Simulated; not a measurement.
System: C2H4NaSi (charge +1).

```xyz
8

C     0.1903   -0.7004   -1.0960
C     0.2758    0.5659   -1.5714
Na   -1.3488   -3.7430    1.6464
Si   -0.8908   -1.1402    0.3315
H     0.7905   -1.4759   -1.5886
H     0.9195    0.8251   -2.4207
H    -0.2958    1.3882   -1.1270
H    -1.4994    0.1973    0.6689
```

Geometry: B3LYP-D3(BJ)/def2-SVP.

Method: isolated molecule in a Gaussian basis; Kohn-Sham density functional theory, functional PBE0.

**What can the converged electron density and electron localisation function tell about the bonding?**

C–C (1.36 Å): the density is about 2.3 e/Å³ at the midpoint; the ELF peaks at about 0.95 between the atoms, as expected for localised, covalent bonding.
C–Si (1.84 Å): the density is about 1 e/Å³ at the midpoint; the ELF peaks at about 0.95 between the atoms; localised, covalent bonding.
Na–Si (2.95 Å): the density is about 0.19 e/Å³ at the midpoint; the ELF peaks at about 1 in the valence shell of Si, 1.2 Å from its nucleus, and is about 0.95 at the midpoint.
C–H (1.10 Å): ρ at the midpoint is about 2.1 e/Å³; the ELF climbs to about 1 towards the hydrogen, as it does in any bond to H (a covalent bond by its length).

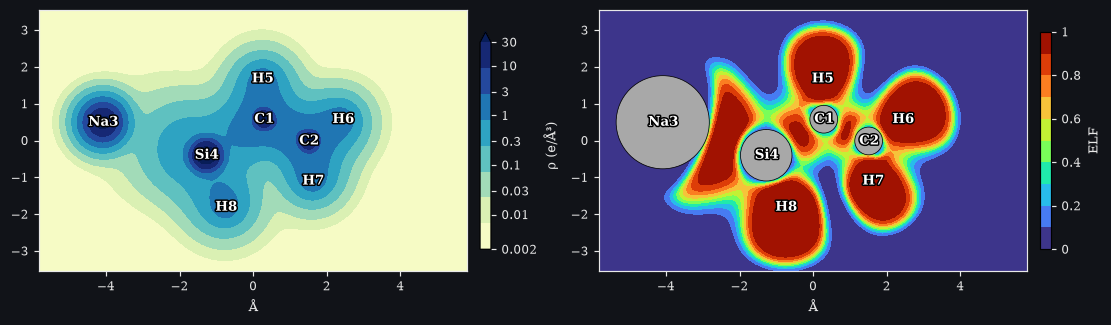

Computed electron density and electron localisation function on the molecular plane, in this order. Grey discs cover the atomic cores in the ELF map. 

Cost: the run behind this (8 atoms in its input) needed 10 s (wall time) on 2 threads of Intel Xeon at 2.5 GHz (Skylake/Cascade Lake). Launch command: `dft run input.yaml --threads 2 --pin off --max-ram 4350MiB --events-out events.jsonl --progress --plain --runs-dir runs`. The host was shared, so the time is rough. The program was a development build.
